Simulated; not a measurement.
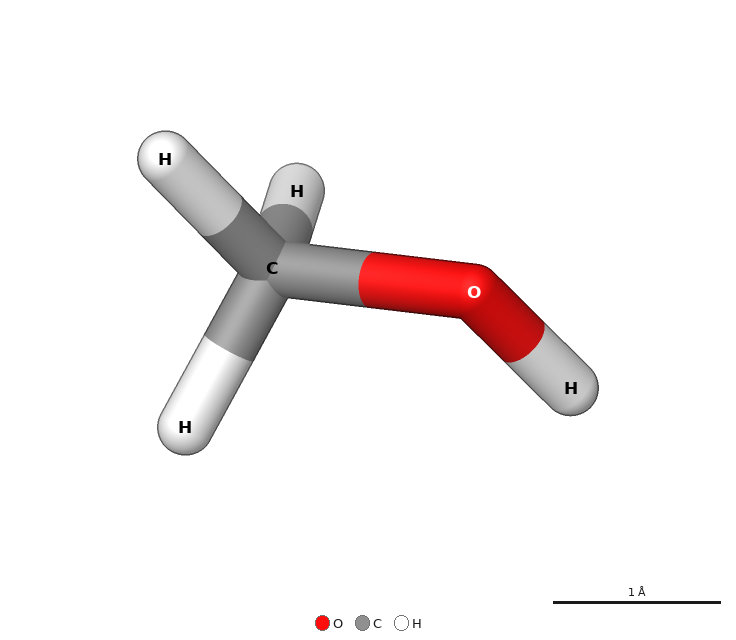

A stick model of a molecule. Every bond is drawn as one stick, whatever its order.

The geometry was computed by an optimisation with PBE0-D4/def2-TZVP.

> What is the molecular formula?

CH₄O, 6 atoms: 1 carbon, 4 hydrogen and 1 oxygen.

> Which point group does it belong to?

Cs.

Time and hardware: a run of the PBE0-D4/def2-TZVP relaxation behind this (6 atoms in its input) took 1.9 s of wall time on 4 threads of Arm Neoverse V2. The host was shared, and the program was a development build.
